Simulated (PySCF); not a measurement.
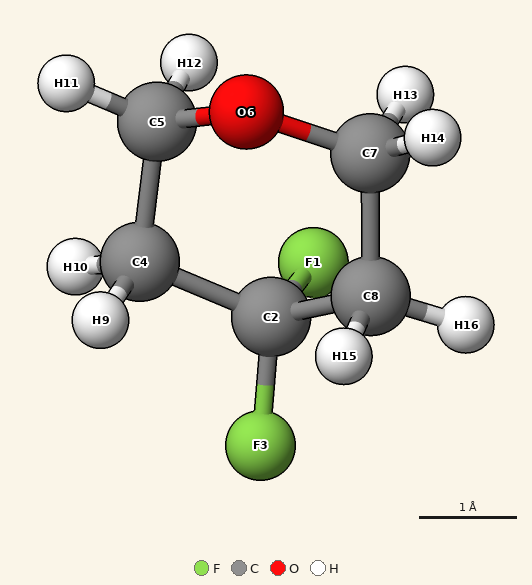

*The structure (ball-and-stick view, seen at an oblique angle; atoms are numbered from 1 in the order of the input).*

# C₅H₈F₂O: excited-state calculation

C₅H₈F₂O, SMILES FC1(F)CCOCC1, computed with TDDFT PBE0/3-21G, vertical, gas phase, core orbitals frozen in the response (PySCF 2.14.0).

The run did not end well. The geometry comes from this level: GFN2-xTB.

**The input**
```
{"job": {"kind": "uv", "xc": "PBE0", "basis": "3-21G", "nstates": 25, "ntriplets": 2, "tda": false, "scf": {"max_cycle": 5}, "max_iter": 1}, "charge": 0, "multiplicity": 1}
F     -0.206419    -0.496960    -1.942432
C     -0.505118    -0.868299    -0.659240
F     -1.217573    -2.028052    -0.799570
C     -1.364704     0.199475     0.003187
C     -0.498918     1.433229     0.281875
O      0.633388     1.110663     1.052192
C      1.479672     0.204767     0.386762
C      0.777821    -1.130923     0.117326
H     -1.749955    -0.210266     0.937534
H     -2.198952     0.455072    -0.650558
H     -1.059071     2.169936     0.859749
H     -0.189285     1.883076    -0.673485
H      1.818772     0.636407    -0.567045
H      2.340805     0.059197     1.040799
H      0.508634    -1.612302     1.058072
H      1.423305    -1.796077    -0.456576
```

The first line tells a small driver script what to run in PySCF; the rest is the geometry in Å.

Run on 1 CPU thread, shared host.

Launched with:
```bash
OMP_NUM_THREADS=1 python <driver script> task.json out
```

**Output**
```
final grid: 133432 points
cycle   1  E = -467.0777817457  dE =  1.027e+00  |g| = 8.208e-01  |ddm| = 3.850e+00
cycle   2  E = -466.9731029392  dE =  1.047e-01  |g| = 1.172e+00  |ddm| = 1.885e+00
cycle   3  E = -467.2041891149  dE = -2.311e-01  |g| = 6.300e-02  |ddm| = 1.140e+00
cycle   4  E = -467.2049220719  dE = -7.330e-04  |g| = 3.078e-02  |ddm| = 9.351e-02
cycle   5  E = -467.2051278452  dE = -2.058e-04  |g| = 5.056e-03  |ddm| = 3.675e-02
SCF not converged, last energy = -467.2051278452
```

**Outcome**

| quantity | value |
| --- | --- |
| outcome | not converged |
| total energy | −467.205128 hartree |
| HOMO | −7.26 eV |
| LUMO | 2.79 eV |
| dipole moment | 0.83 D |
| wall time | 2.4 s |
| peak memory | 0.56 GiB |

**Diagnosis**

Some settings of this run were drawn to be unusual or wrong. The run did not converge. At least one of its steps failed, so the values that rest on that step are not results.

Hardware: one thread of Arm Neoverse V2. The machine was shared with other jobs.
